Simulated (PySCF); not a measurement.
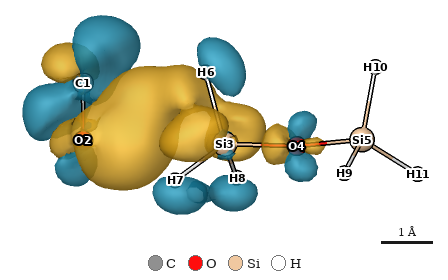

*CH$_{6}$O$_{2}$Si$_{2}$, SMILES `[C-]#[O+].[SiH3]O[SiH3]`. Density of the complex less the densities of the two fragments at the same geometry, ±0.0006 e/Å³ (yellow: gain, teal: loss). Fragment A: CO (atoms 1–2); fragment B: Si2H6O.*

Level of theory: PBE/def2-TZVP (PySCF), at a geometry from GFN2-xTB.

How is the density rearranged on binding?

Answer. Hirshfeld charges show almost no net transfer (under 0.005 e). 0.02 e is displaced in all, which induces a dipole of 0.03 D.

What is the interaction energy, and which contacts carry it?

Answer. The counterpoise-corrected interaction energy of the frozen fragments is +0.6 kcal/mol without dispersion correction and −0.5 kcal/mol with D3(BJ). The pair geometry is semi-empirical, not a minimum at this level. Contacts: C1···H6, 2.81 Å, ρ = 0.008 a.u. The pose is a local one from a semi-empirical search, not shown to be the most stable.

Time and hardware: the PySCF run behind this (11 atoms in its input) took 58 s (wall time) on one thread of Intel Xeon Platinum 8488C (Sapphire Rapids). The host was shared with other jobs, which can slow a run.
